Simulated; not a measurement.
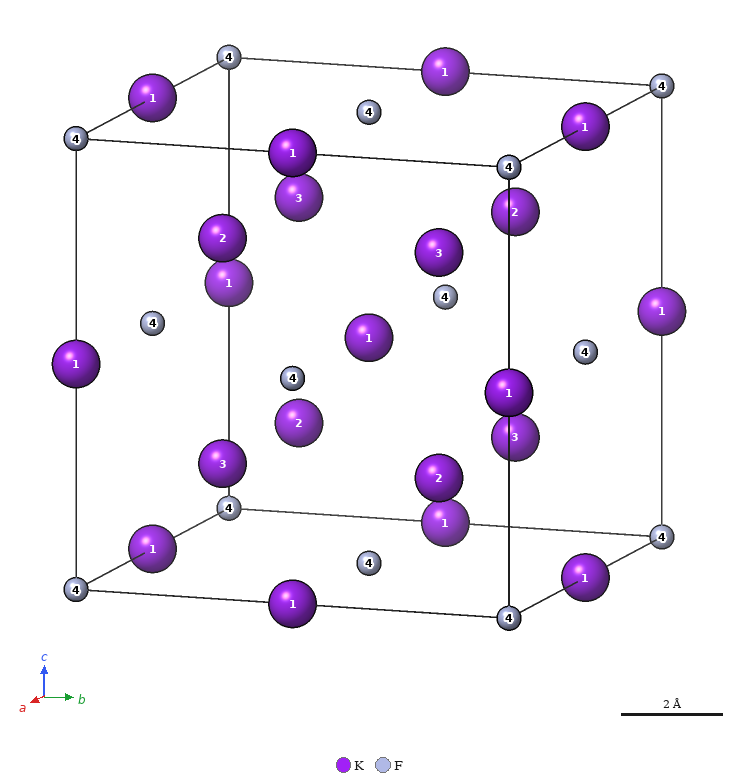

**Figure 1.** The structure (ball-and-stick view of the cell 4 times as large as that of the calculation, set on its symmetry axes, seen slightly off an axis; atoms are numbered from 1 in the order of the input).

# Single-point calculation, with input and output: K3F

K3F (4 atoms in the cell), computed with DFT, PBEsol, plane waves, PAW, no spin polarisation.

The structure was made by swapping elements on the sites of another compound; it need not be a known phase. Figures and captions count atoms from 1; the log counts them from 0 in places.

**Log**
```
scf.n_extra_bands = 1 over 17 filled bands (N_el = 34.0): the run solves 18 bands
Engine: dft, x86_64-unknown-linux-gnu
Pseudopotentials: kind: paw
Pseudopotential: K, paw, valence charge 9, recommended cutoff 420 eV (normal), K.paw
Pseudopotential: F, paw, valence charge 7, recommended cutoff 420 eV (normal), F.paw
Functional definition: PBEsol
  exchange = pbesol_x
  correlation = pbesol_c
Crystal: 4 atoms, lattice volume = 188.923 Å³
Basis set: ecut = 420 eV, 3695 PW (Γ), exchange–correlation on 90×90×90 points (8 copies of the dense FFT grid, shifted against one another)
Bands: 18, of which v1, the nominal top of the filled ones, is band 17 counted from 1 (16 counted from 0)
Symmetry: 48 space group operations
Space group: Fm-3m (ITA 225), of the structure as read, at distance tolerance 5.7e-5 Å
k-points: 47 of 1000
Non-local potential: K, projectors of the file, l = 0: 3, l = 1: 2, l = 2: 2
Non-local potential: F, projectors of the file, l = 0: 2, l = 1: 2, l = 2: 1
PAW form: soft (Blöchl's): semilocal exchange-correlation on the pseudo side does not see the compensation charge
PAW frozen core: K, regenerated for the run's functional, and the local potential with it (the file was generated under x = pbe(κ = 0.804, μ = 0.2195149727645171), c = pbe(β = 0.06672455060314922))
PAW frozen core: F, regenerated for the run's functional, and the local potential with it (the file was generated under x = pbe(κ = 0.804, μ = 0.2195149727645171), c = pbe(β = 0.06672455060314922))
PAW one-centre angular grid: K, 110 points (default); XC on 64 Gauss nodes
PAW one-centre angular grid: F, 110 points (default); XC on 64 Gauss nodes
Initial density: superposition of atomic densities (neutral atoms: chi_scale 0, normalization atom), corrected by the library's trained network
Initial wavefunctions: pseudopotential atomic-orbital guess
Functional: x = pbesol(κ = 0.804, μ = 0.12345679012345678), c = pbesol(β = 0.046)
SCF iter   1: F=—  HF=-5348.367531 eV  |F-HF|=—  |Δ(HF+E_count)|=         —  Δρ=1.01e-2  dr2=2.28e-1  ethr=1.77e-3  ⟨swp⟩=5.9  Hψ=4137  notcnv=0
preconditioner: auto → Kerker (q_TF=auto, 2.050 Å⁻¹)  [metal: Δε(μ)=0.060 eV  Ē_g=2.598 eV  σ=0.100 eV  W_gap=0.32  n_scr=26 (ndim 8)  ℏωp=7.6 eV  f_vac=0.000  D(μ)=1.21/eV (n_scr^D=0)]
SCF iter   2: F=—  HF=-5348.341771 eV  |F-HF|=—  |Δ(HF+E_count)|=   2.58e-2  Δρ=7.09e-3  dr2=5.92e-2  ethr=6.70e-4  ⟨swp⟩=2.0  Hψ=1908  notcnv=0
SCF iter   3: F=—  HF=-5348.331771 eV  |F-HF|=—  |Δ(HF+E_count)|=   1.00e-2  Δρ=1.57e-3  dr2=1.59e-2  ethr=1.74e-4  ⟨swp⟩=2.0  Hψ=1480  notcnv=0
SCF iter   4: F=—  HF=-5348.329135 eV  |F-HF|=—  |Δ(HF+E_count)|=   2.64e-3  Δρ=8.95e-4  dr2=3.73e-3  ethr=4.67e-5  ⟨swp⟩=2.0  Hψ=1235  notcnv=0
SCF iter   5: F=—  HF=-5348.328407 eV  |F-HF|=—  |Δ(HF+E_count)|=   7.28e-4  Δρ=3.21e-4  dr2=2.60e-4  ethr=1.10e-5  ⟨swp⟩=2.0  Hψ=1155  notcnv=0
SCF iter   6: F=—  HF=-5348.328382 eV  |F-HF|=—  |Δ(HF+E_count)|=   2.47e-5  Δρ=1.06e-4  dr2=2.76e-5  ethr=7.66e-7  ⟨swp⟩=2.0  Hψ=1026  notcnv=0
SCF iter   7: F=—  HF=-5348.328466 eV  |F-HF|=—  |Δ(HF+E_count)|=   8.37e-5  Δρ=1.81e-5  dr2=1.02e-6  ethr=8.12e-8  ⟨swp⟩=2.4  Hψ=1248  notcnv=0
SCF iter   8: F=-5348.328466 eV  HF=-5348.328466 eV  |F-HF|=1.44e-8  |Δ(HF+E_count)|=   2.31e-7  Δρ=5.58e-6  dr2=8.13e-8  ethr=2.94e-10  ⟨swp⟩=3.5  Hψ=3647  notcnv=0
SCF 1 converged in 8 iterations: F = -5348.328466 eV  dr2 = 8.13e-8
  greatest PAW one-centre occupation: 0.988 electrons in one spin orbital (limit 2), on the K atom at site 0 (counted from 0), in its partial waves of l = 0
```

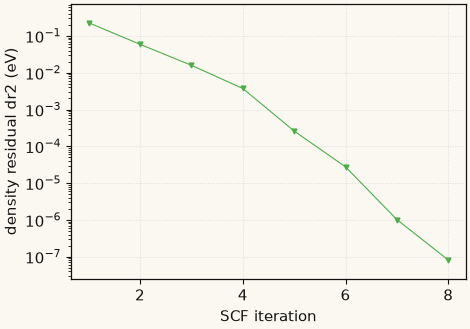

**Figure 2.** Convergence of the self-consistent field: density residual dr2 against the SCF iteration. The residual falls at every step.

```
SCF converged after 8 iterations
Free energy (F): -5348.328466 eV
Harris-Foulkes:  -5348.328466 eV  (|F-HF|=1.44e-8)
Internal energy: -5348.322489 eV  (E = F + TS)
E sigma→0 (E₀):  -5348.325477 eV
Entropy (-TS):   -0.005977 eV (-1.494 meV/atom)
Fermi energy:    2.626054 eV
--- Per-component energies (eV) ---
  E_band       = -452.074700
  E_kinetic    = 960.084472
  E_local      = -2811.355692  (includes V_loc(G=0)·N_el)
  E_nonlocal   = 115.709831
  E_hartree    = 1012.072067
  E_xc         = -475.343319
  E_vxc        = -587.393715  (∫ρ·V_xc dr)
  E_paw        = -2478.426275  (= ΣΔE_a)
  E_vpaw       = -153.271963  (= ΣTr[D̂ρ^β])
  E_aug_tail   = 0.001993  (compensation charges beyond the density's cutoff)
  E_ewald      = -1671.431663
  E_core_change = 0.366098  (= ΣΔE_core)
  E_smearing   = -0.005977  (= −TS)
  E_closure    = 0.000000  (closes the sum)
  Σ components = -5348.328466   (vs F -5348.328466, Δ=0.00e0)
--- Forces (eV/Å), atoms counted from 1 ---
  atom   1  K      0.00000000    -0.00000000    -0.00000000
  atom   2  K      0.00000000    -0.00000000    -0.00000000
  atom   3  K      0.00000000     0.00000000    -0.00000000
  atom   4  F     -0.00000000     0.00000000     0.00000000
  max |Σ_I F_I| component: 1.62e-17 eV/Å
--- Stress (GPa, compression-positive) ---
       -0.272010      -0.000000       0.000000
        0.000000      -0.272010       0.000000
       -0.000000      -0.000000      -0.272010
  P = ⅓ Tr σ = -0.2720 GPa (-2.720 kbar)
--- Band table (eV; the first three rows and the last of 47) ---
  k-point 0: bands = ["-29.8292", "-29.7223", "-29.7196", "-18.3189", "-13.4175", "-13.4175", "-13.4175", "-13.2855", "-13.2855", "-13.2855", "-13.2189", "-13.2189", "-13.2189", "-0.1519", "-0.1519", "-0.1519", "0.6429", "4.6561"]
  k-point 1: bands = ["-29.8290", "-29.7224", "-29.7198", "-18.3190", "-13.4190", "-13.4190", "-13.4186", "-13.2836", "-13.2836", "-13.2807", "-13.2229", "-13.2193", "-13.2193", "-0.1737", "-0.1526", "-0.1526", "0.7325", "4.6567"]
  k-point 2: bands = ["-29.8284", "-29.7226", "-29.7202", "-18.3190", "-13.4228", "-13.4228", "-13.4206", "-13.2787", "-13.2787", "-13.2689", "-13.2337", "-13.2204", "-13.2204", "-0.2155", "-0.1542", "-0.1542", "0.9729", "4.1409"]
  k-point 46: bands = ["-29.8260", "-29.7229", "-29.7223", "-18.3191", "-13.4505", "-13.4310", "-13.4130", "-13.2939", "-13.2413", "-13.2399", "-13.2372", "-13.2332", "-13.2308", "-0.2204", "-0.1928", "-0.1720", "2.6633", "2.9595"]
```

This output came from the following input.

**The input**
```yaml
crystal:
  lattice:
    - [0.0, 4.5542688038, 4.5542688038]
    - [4.5542688038, 0.0, 4.5542688038]
    - [4.5542688038, 4.5542688038, 0.0]
  atoms:
    - { symbol: K, position: [0.5, 0.5, 0.5] }
    - { symbol: K, position: [0.25, 0.25, 0.25] }
    - { symbol: K, position: [0.75, 0.75, 0.75] }
    - { symbol: F, position: [0.0, 0.0, 0.0] }
kpoints:
  mp_grid: { grid: [10, 10, 10] }
hamiltonian:
  xc: pbesol
scf:
  occupations: { method: gaussian, width: 0.1 }
  n_extra_bands: 1
output:
  forces: true
  eigenvalues: true
  stress: true
```

Command:
```bash
dft run input.yaml --threads 1 --pin off --max-ram 2560MiB --backend cpu --events-out ev --progress --plain --runs-dir out
```

**Summary**

```json
{"quantity": "outcome", "value": "converged"}
{"quantity": "space group (tolerance 0.01 Å)", "value": "Fm-3m (225)"}
{"quantity": "electrons treated", "value": "34"}
{"quantity": "free energy", "value": "−5348.3285 eV"}
{"quantity": "Fermi energy", "value": "2.626 eV"}
{"quantity": "gap on the k-point mesh", "value": "none (metallic)"}
{"quantity": "pressure", "value": "−0.27 GPa"}
{"quantity": "largest force (length of the vector)", "value": "under 0.001 eV/Å"}
{"quantity": "hardware", "value": "1 thread of Intel Xeon (Granite Rapids), 192 GiB of memory available, shared host"}
{"quantity": "wall time", "value": "4.7 s"}
{"quantity": "peak memory", "value": "0.5 GiB"}
```

**Notes**

Settings chosen away from the usual ones: scf.n_extra_bands set to 1; hamiltonian.xc set to pbesol (from pbe); basis.ecutwfc removed.
